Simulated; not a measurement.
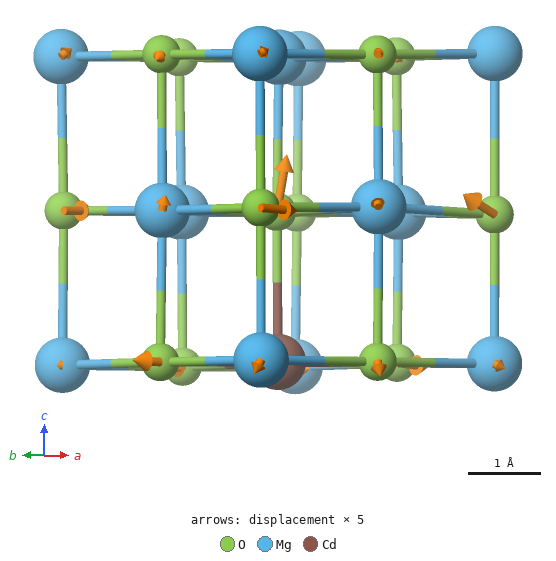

This is a relaxation of a crystal of O32Mg28Cd4 (a generated structure). The starting structure is drawn; orange arrows show the displacements (the part carried along by the change of the cell is left out), magnified 5 times.

Style: ball-and-stick. Shown: the atoms within 4.2 Å of the atom that moves most (axes of the cell of the calculation (origin shifted)), from a free direction.

Method: DFT, PBEsol, PAW, plane waves. (plane-wave cutoff 420 eV; k-point mesh 1 × 1 × 1; mesh shifted by (0.25, 0.25, 0.25); no spin polarisation; cell relaxed at fixed shape; force threshold 0.03 eV/Å; at most 80 steps)

**Which element moves most?**

Oxygen: up to 0.16 Å, against 0.08 Å for magnesium.

**What happened in the run?**

After 6 geometry steps the energy has fallen by 2.582 eV per cell of the calculation. Largest force component: 2.9 eV/Å at the start, 0.009 eV/Å at the end. The pressure goes from 4.72 to 0.01 GPa. An O atom moves most relative to the cell: 0.16 Å roughly along +c. Largest moves by element: O 0.16 Å, Mg 0.08 Å, Cd 0.06 Å. Cell: a = b = c 8.543 → 8.592 Å (+0.6 %). Volume +1.7 %. Some distances before and after: Cd–O 2.088 → 2.274 Å, Mg–O 2.164 → 2.018 Å, Cd–O 2.154 → 2.279 Å, Mg–O 2.137 → 2.018 Å. Among the angles between lasting bonds that change: Mg–O–Mg 179.0° → 174.0°, Mg–O–Mg 88.0° → 92.1°, Mg–O–Mg 89.3° → 93.0°. The space group (tolerance 0.01 Å) goes from P1 (No. 1) to Pmmn (No. 59). The run took 37 s on 1 × NVIDIA H100 80GB HBM3 with 2 threads of AMD EPYC 7R13 Processor, peak memory 1.3 GiB.
